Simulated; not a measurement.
# Relaxation around a B interstitial in BAs

A B interstitial in BAs, a crystal with space group F4̄3m: charge state +1, in a supercell of 55 atoms whose total spin moment was set to 2 μB. The atoms were relaxed with r²SCAN.

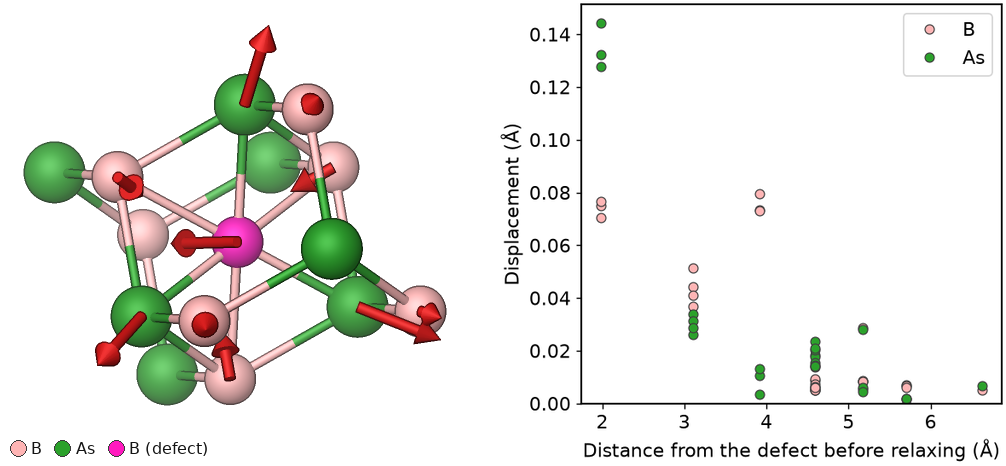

Left: the surroundings of the defect before relaxing, with arrows 10 times as long as the displacements. Right: how far each other atom moves.

The nearest neighbours of the B atom are three As and three B. Some of them move toward it and others away: As from 1.98 Å to 2.12–2.16 Å; B from 1.98 Å to 1.87–1.94 Å. B itself leaves the site's centre by 0.15 Å. The largest displacement of another atom is 0.14 Å; beyond 5.1 Å, half the shortest distance between a defect and its periodic image, no atom moves by more than 0.03 Å.

Run time: 11 min on 4 threads of Arm Neoverse V2, shared host (relaxation of atoms, r2SCAN, spin-polarised, B28As27, 55 atoms, charge +1, k-mesh 2×2×2, cutoff 500 eV).
